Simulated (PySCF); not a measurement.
Reaction-energy calculation, with input and output: CH8Ge2O4Si

The run: reaction-energy calculation of CH8Ge2O4Si, SMILES O=CO[Si](O)([GeH3])[O][GeH3]. Method and program: PBE0-D3(BJ)/def2-SVP reaction energy of separated species, gas phase (PySCF 2.14.0).

The geometry comes from this level: GFN2-xTB.

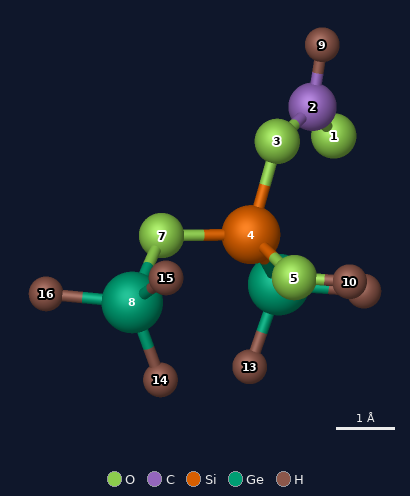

**Figure 1.** The structure (ball-and-stick view, seen at a tilt; atoms are numbered from 1 in the order of the input). Sticks mark near contacts.

Input file:
```
{"job": {"kind": "react", "xc": "PBE0", "basis": "def2-SVP", "disp": "d3bj"}, "charge": 0, "multiplicity": 1}
-1 Ge2H8O2Si charge 0 multiplicity 1
O      0.665250     1.582230    -1.399020
Si     0.430590     0.012380    -1.070720
Ge     1.970650    -0.358330     0.617110
O     -1.114330    -0.291410    -0.654550
Ge    -2.236890    -0.200070     0.659860
H      0.079100     2.058740    -1.983040
H      0.553170    -0.818430    -2.266280
H      3.121590    -1.217790     0.187350
H      1.453510    -1.078470     1.833560
H      2.639870     0.854810     1.188180
H     -3.338020    -1.112050     0.221460
H     -2.680710     1.231150     0.760210
H     -1.543780    -0.662760     1.905880

-1 CO2 charge 0 multiplicity 1
O     -1.143470    -0.000930    -0.018580
C     -0.000010     0.000000     0.000020
O      1.143480     0.000920     0.018550

+1 CH8Ge2O4Si charge 0 multiplicity 1
O      1.795130     2.299760    -0.449490
C      0.633550     2.598130    -0.468000
O     -0.365410     1.811690    -0.222610
Si    -0.148170     0.176150     0.071250
O     -0.780080    -0.086000     1.554940
Ge     2.064510    -0.415250    -0.163870
O     -1.194330    -0.555920    -0.902250
Ge    -2.265870    -1.777410    -0.217470
H      0.297130     3.626400    -0.694750
H     -0.393010     0.304380     2.336630
H      2.912720     0.176210     0.912840
H      2.684010    -0.072580    -1.470590
H      2.277720    -1.905430    -0.014730
H     -1.390660    -2.736040     0.521470
H     -3.253600    -1.091270     0.662620
H     -2.873640    -2.352830    -1.455980
```

The first line tells a small driver script what to run in PySCF; the rest is the geometry in Å.

Run as:
```bash
OMP_NUM_THREADS=1 python <driver script> task.json out
```

What the program printed:
```
species 1 (Ge2H8O2Si)
coarse grid: 51384 points
cycle   1  E = -4597.0961256098  dE = -6.476e-01  |g| = 1.075e+00  |ddm| = 3.537e+00
cycle   2  E = -4596.7530090828  dE =  3.431e-01  |g| = 1.697e+00  |ddm| = 2.179e+00
cycle   3  E = -4597.2858895664  dE = -5.329e-01  |g| = 1.835e-01  |ddm| = 1.565e+00
cycle   4  E = -4597.2912682913  dE = -5.379e-03  |g| = 7.227e-02  |ddm| = 1.941e-01
cycle   5  E = -4597.2921318125  dE = -8.635e-04  |g| = 2.218e-02  |ddm| = 6.610e-02
cycle   6  E = -4597.2922128893  dE = -8.108e-05  |g| = 3.580e-03  |ddm| = 1.692e-02
cycle   7  E = -4597.2922148379  dE = -1.949e-06  |g| = 3.560e-04  |ddm| = 3.318e-03
final grid: 103400 points
cycle   8  E = -4597.2922281644  dE = -4.334e-08  |g| = 3.655e-04  |ddm| = 1.189e-03
cycle   9  E = -4597.2922281601  dE =  4.331e-09  |g| = 4.309e-04  |ddm| = 6.701e-04
cycle  10  E = -4597.2922281875  dE = -2.747e-08  |g| = 5.080e-05  |ddm| = 3.270e-04
cycle  11  E = -4597.2922281881  dE = -5.139e-10  |g| = 1.476e-05  |ddm| = 5.184e-05
converged SCF energy = -4597.2922281881

species 2 (CO2)
coarse grid: 3264 points
cycle   1  E = -188.0771158162  dE =  6.730e-01  |g| = 8.288e-01  |ddm| = 2.284e+00
cycle   2  E = -187.8818172931  dE =  1.953e-01  |g| = 1.346e+00  |ddm| = 1.258e+00
cycle   3  E = -188.2028535630  dE = -3.210e-01  |g| = 2.144e-02  |ddm| = 8.057e-01
cycle   4  E = -188.2029474379  dE = -9.387e-05  |g| = 8.530e-03  |ddm| = 2.892e-02
cycle   5  E = -188.2029630940  dE = -1.566e-05  |g| = 1.451e-03  |ddm| = 8.599e-03
cycle   6  E = -188.2029634096  dE = -3.156e-07  |g| = 2.924e-04  |ddm| = 7.990e-04
final grid: 33624 points
cycle   7  E = -188.2423391829  dE =  4.505e-06  |g| = 1.067e-02  |ddm| = 1.469e-02
cycle   8  E = -188.2423092580  dE =  2.992e-05  |g| = 1.690e-02  |ddm| = 1.537e-02
cycle   9  E = -188.2423590250  dE = -4.977e-05  |g| = 5.010e-04  |ddm| = 9.618e-03
cycle  10  E = -188.2423590577  dE = -3.264e-08  |g| = 3.120e-04  |ddm| = 4.968e-04
cycle  11  E = -188.2423590762  dE = -1.854e-08  |g| = 3.429e-05  |ddm| = 1.996e-04
cycle  12  E = -188.2423590764  dE = -2.237e-10  |g| = 1.672e-06  |ddm| = 2.383e-05
converged SCF energy = -188.2423590764

species 3 (CH8Ge2O4Si)
coarse grid: 66920 points
cycle   1  E = -4785.2353817284  dE =  2.773e-01  |g| = 1.361e+00  |ddm| = 4.216e+00
cycle   2  E = -4784.6418728525  dE =  5.935e-01  |g| = 2.214e+00  |ddm| = 2.751e+00
cycle   3  E = -4785.5467975566  dE = -9.049e-01  |g| = 3.051e-01  |ddm| = 1.941e+00
cycle   4  E = -4785.5617925154  dE = -1.499e-02  |g| = 1.115e-01  |ddm| = 2.862e-01
cycle   5  E = -4785.5639150738  dE = -2.123e-03  |g| = 3.740e-02  |ddm| = 1.062e-01
cycle   6  E = -4785.5641546361  dE = -2.396e-04  |g| = 9.457e-03  |ddm| = 3.474e-02
cycle   7  E = -4785.5641707159  dE = -1.608e-05  |g| = 2.731e-03  |ddm| = 8.680e-03
cycle   8  E = -4785.5641718803  dE = -1.164e-06  |g| = 5.010e-04  |ddm| = 2.084e-03
final grid: 137024 points
cycle   9  E = -4785.5641852498  dE =  1.319e-08  |g| = 7.982e-04  |ddm| = 2.214e-03
cycle  10  E = -4785.5641849094  dE =  3.404e-07  |g| = 1.564e-03  |ddm| = 1.698e-03
cycle  11  E = -4785.5641853638  dE = -4.543e-07  |g| = 1.383e-04  |ddm| = 1.158e-03
cycle  12  E = -4785.5641853666  dE = -2.854e-09  |g| = 2.200e-05  |ddm| = 1.060e-04
cycle  13  E = -4785.5641853667  dE = -8.913e-11  |g| = 7.578e-06  |ddm| = 2.310e-05
converged SCF energy = -4785.5641853667

Reaction energy = -21.169 kcal/mol
```

Key numbers:

- outcome: converged
- hardware: 1 CPU thread, shared host
- wall time: 43 s
- peak memory: 0.74 GiB

Hardware used: one thread of Arm Neoverse N1. The machine was shared with other jobs.
